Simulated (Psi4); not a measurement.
# CH3Mg (SMILES [CH3][Mg]) at UMP2/aug-cc-pVTZ (density fitting, density fitting for correlation, sweep point 2)

What is the vertical doublet–quartet gap of CH3Mg at UMP2/aug-cc-pVTZ (density fitting, density fitting for correlation, sweep point 2)? 

Program for the calculation: Psi4 1.11.

### Step 1. The system as given

CH3Mg: 5 atoms, total charge 0, spin state doublet. SMILES: `[CH3][Mg]`. Geometry: relaxed at PBE0-D4/def2-TZVP.

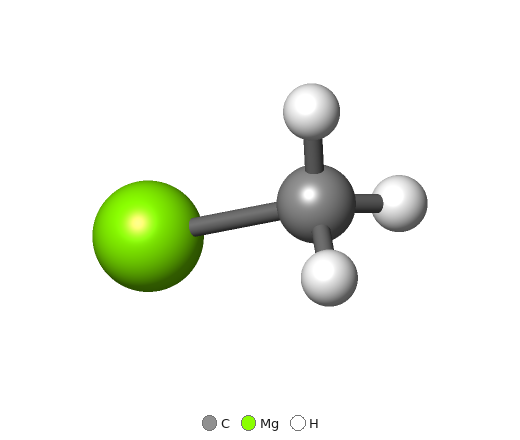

Viewed from a chosen angle; carbon grey, magnesium green, hydrogen white.

### Step 2. The energy at UMP2/aug-cc-pVTZ (density fitting, density fitting for correlation, sweep point 2)

The input, input.dat:

```
memory 1.6 GB

molecule {
  0 2
  C      0.094600    -0.156300    -0.109000
  Mg    -0.831300     1.393900     0.993700
  H      0.355500    -0.991200     0.548600
  H     -0.578500    -0.527000    -0.888200
  H      1.009700     0.207000    -0.586500
  symmetry c1
}

set reference uhf
set puream true
set scf_type df
set num_frozen_docc 2
set maxiter 150

energy('mp2/aug-cc-pVTZ')
```

Started as:

```console
$ psi4 -n 1 input.dat output.dat
```

output.dat:

```text
[...]
  Running in c1 symmetry.
[...]
  Nuclear repulsion =   34.659792058175121
[...]
  Multiplicity = 2
[...]
  Nalpha       = 11
  Nbeta        = 10
[...]
    Number of basis functions: 165
[...]
   @DF-UHF iter   1:  -239.03516707972568   -6.11671e-01   3.23784e-03 DIIS/ADIIS
[...]
   @DF-UHF iter  13:  -239.21188366774234   -7.30438e-12   4.26087e-09 DIIS
[...]
   @S^2 Observed:                7.618330897E-01
[...]
    Orbital Energies [Eh]
    ---------------------
    Alpha Occupied:
       1A    -49.027480     2A    -11.170627     3A     -3.769581
       4A     -2.286287     5A     -2.285894     6A     -2.285894
       7A     -0.886493     8A     -0.513119     9A     -0.513088
      10A     -0.387986    11A     -0.251128
    Alpha Virtual:
      12A      0.013966    13A      0.013966    14A      0.019832
      15A      0.024672    16A      0.047932    17A      0.047933
      18A      0.065583    19A      0.065584    20A      0.065893
      21A      0.081873    22A      0.113922    23A      0.113923
      24A      0.135588    25A      0.148112    26A      0.154778
[...]
  @DF-UHF Final Energy:  -239.21188366774234
   => Energetics <=
    Nuclear Repulsion Energy =             34.6597920581751211
    One-Electron Energy =                -401.3399653910469169
    Two-Electron Energy =                 127.4682896651294470
    Total Energy =                       -239.2118836677423417
  UHF NO Occupations:
  HONO-2 :    9  A 1.9999459
  HONO-1 :   10  A 1.9942227
[...]
 Multipole Moments:
 ------------------------------------------------------------------------------------
     Multipole            Electronic (a.u.)      Nuclear  (a.u.)        Total (a.u.)
 ------------------------------------------------------------------------------------
 L = 1.  Multiply by 2.5417464519 to convert [e a0] to [Debye]
 Dipole X            :         -2.2044429            2.0308070           -0.1736358
 Dipole Y            :          3.6911339           -3.4003755            0.2907583
 Dipole Z            :          2.6255517           -2.4187366            0.2068151
 Magnitude           :                                                    0.3968152
[...]
```

It took 6 s on 1 thread of Intel Xeon Platinum 8259CL at 2.50GHz (Skylake/Cascade Lake), shared host; peak memory 0.44 GiB.

### Step 3. The quartet

The input, calc.in:

```
memory 1600 MB

molecule m {
  0 4
  C      0.094600    -0.156300    -0.109000
  Mg    -0.831300     1.393900     0.993700
  H      0.355500    -0.991200     0.548600
  H     -0.578500    -0.527000    -0.888200
  H      1.009700     0.207000    -0.586500
  symmetry c1
}

set globals {
  reference uhf
  puream true
  scf_type df
  num_frozen_docc 2
  maxiter 150
}

e_tot, wfn = energy('mp2/aug-cc-pVTZ', return_wfn=True)
```

Started as:

```console
$ psi4 -i calc.in -o calc.out -n 1
```

calc.out:

```text
[...]
  Running in c1 symmetry.
[...]
  Nuclear repulsion =   34.659792058175121
[...]
  Multiplicity = 4
[...]
  Nalpha       = 12
  Nbeta        = 9
[...]
    Number of basis functions: 165
[...]
   @DF-UHF iter   1:  -239.02605336125532   -6.02557e-01   1.60538e-03 ADIIS/DIIS
[...]
   @DF-UHF iter  13:  -239.08283296414893   -4.52189e-11   5.67489e-09 DIIS
[...]
   @S^2 Observed:                3.757483881E+00
[...]
    Orbital Energies [Eh]
    ---------------------
    Alpha Occupied:
       1A    -49.064477     2A    -11.318460     3A     -3.805941
       4A     -2.325738     5A     -2.323547     6A     -2.319970
       7A     -1.042714     8A     -0.640402     9A     -0.640273
      10A     -0.579748    11A     -0.282860    12A     -0.165817
    Alpha Virtual:
      13A      0.010903    14A      0.012205    15A      0.027418
      16A      0.030012    17A      0.042208    18A      0.048358
      19A      0.051467    20A      0.053025    21A      0.071740
      22A      0.099938    23A      0.101232    24A      0.112654
      25A      0.144235    26A      0.145761    27A      0.153916
[...]
  @DF-UHF Final Energy:  -239.08283296414893
   => Energetics <=
    Nuclear Repulsion Energy =             34.6597920581751211
    One-Electron Energy =                -399.7160525095022763
    Two-Electron Energy =                 125.9734274871781992
    Total Energy =                       -239.0828329641489631
  UHF NO Occupations:
  HONO-2 :   10  A 1.0000000
  HONO-1 :   11  A 1.0000000
[...]
 Multipole Moments:
 ------------------------------------------------------------------------------------
     Multipole            Electronic (a.u.)      Nuclear  (a.u.)        Total (a.u.)
 ------------------------------------------------------------------------------------
 L = 1.  Multiply by 2.5417464519 to convert [e a0] to [Debye]
 Dipole X            :         -1.2120850            2.0308070            0.8187220
 Dipole Y            :          2.1300025           -3.4003755           -1.2703730
 Dipole Z            :          1.4987474           -2.4187366           -0.9199892
 Magnitude           :                                                    1.7693314
[...]
```

Run time: 5.7 s. Hardware: 1 thread of Intel Xeon Platinum 8259CL at 2.50GHz (Skylake/Cascade Lake), shared host; peak memory 0.45 GiB.

### Step 4. Summary of results

Level: UMP2/aug-cc-pVTZ (density fitting, density fitting for correlation, sweep point 2), 2 core orbitals frozen.

| quantity | value |
| --- | --- |
| doublet: total energy | -239.44923 Eh |
| doublet: HOMO energy (Hartree–Fock orbitals) (highest over α and β) | -6.83 eV |
| doublet: LUMO energy (Hartree–Fock orbitals) (lowest over α and β) | 0.18 eV |
| doublet: correlation energy (2 core orbitals frozen) | -237.3 mEh |
| doublet: ⟨S²⟩ of the reference determinant | 0.762 |
| quartet: total energy | -239.27526 Eh |
| quartet: HOMO energy (Hartree–Fock orbitals) (highest over α and β) | -4.51 eV |
| quartet: LUMO energy (Hartree–Fock orbitals) (lowest over α and β) | -1.14 eV |
| quartet: correlation energy (2 core orbitals frozen) | -192.4 mEh |
| quartet: ⟨S²⟩ of the reference determinant | 3.757 |
| vertical energy of the quartet above the doublet | 4.734 eV |

What this shows: At this shape the quartet lies 4.73 eV (457 kJ/mol) above the doublet.
